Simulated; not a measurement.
## Electronic structure of HfO$_{2}$ in real space

```
Hf O
1.0
     5.09727    0.00000    0.00000
     0.00000    5.09727    0.00000
     0.00000    0.00000    5.09727
Hf O
4 8
Direct
  0.00000 0.00000 0.00000
  0.00000 0.50000 0.50000
  0.50000 0.00000 0.50000
  0.50000 0.50000 0.00000
  0.25000 0.25000 0.25000
  0.25000 0.25000 0.75000
  0.25000 0.75000 0.25000
  0.25000 0.75000 0.75000
  0.75000 0.25000 0.25000
  0.75000 0.25000 0.75000
  0.75000 0.75000 0.25000
  0.75000 0.75000 0.75000
```

Space group Fm-3m; a generated structure, not necessarily the stable one.

Theory: DFT PBE, scalar-relativistic, plane waves, PAW.

The density is the valence pseudo-density of a PAW calculation; it isn't the true density close to the nuclei.

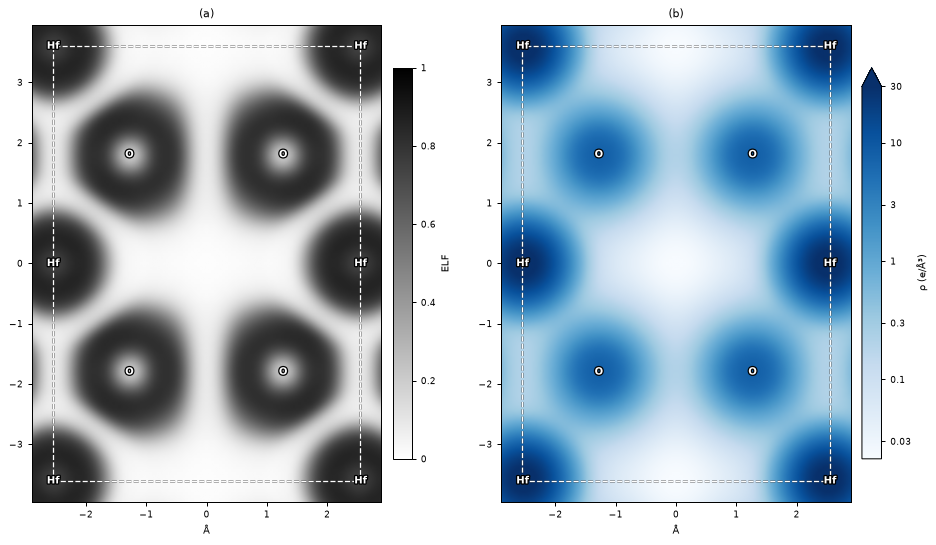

Figure 1. (a) ELF; (b) valence pseudo-density on the (101) plane of the conventional cell.

Read the bonding off the picture.

Answer. The section cuts through Hf and O sites. Hf–O (2.21 Å): the density is about 0.56 e/Å³ at the midpoint; the ELF peaks at about 0.85 in the valence shell of O, 0.6 Å from its nucleus, and drops to about 0.15 between the two atoms: no shared electron pair shows on this line. Between the atoms the lowest density in this plane is 0.02 e/Å³. The features right at Hf lie inside the PAW spheres, where the map follows smoothed inner orbitals and isn't to be read closely.

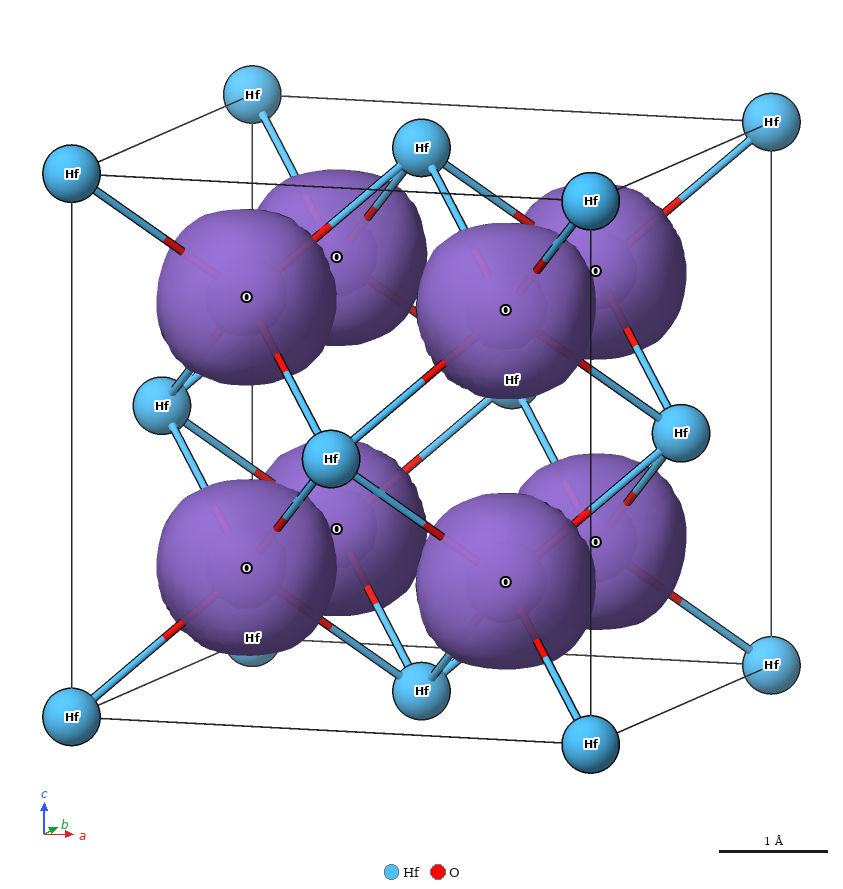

Figure 2. Isosurface of the ELF at 0.7 (purple), seen slightly off an axis. Only the valence region is drawn (cores and ρ < 0.01 e/Å³ removed). Sticks mark near contacts.

What do the ELF domains correspond to?

Answer. The ELF exceeds this value in eight regions wrapped around O (the valence shell of each), counted in one cell of 12 atoms. Regions shared between cells count once.

Does the calculation make it a metal, or give it a gap?

Answer. It is gapped, with a Kohn–Sham gap of 3.7 eV on the k-point mesh (the band edges may lie off the mesh, which would make the gap smaller).

Cost: the PBE cell relaxation behind this (12 atoms in its input) took 29 s of wall time on 4 threads of Arm Neoverse V2, with a peak memory of 0.75 GiB. The command was `dft run input.yaml --threads 4 --pin off --max-ram 8192MiB --backend cpu --events-out ev --progress --plain --runs-dir out`. The host was shared with other jobs. The program was a development build.
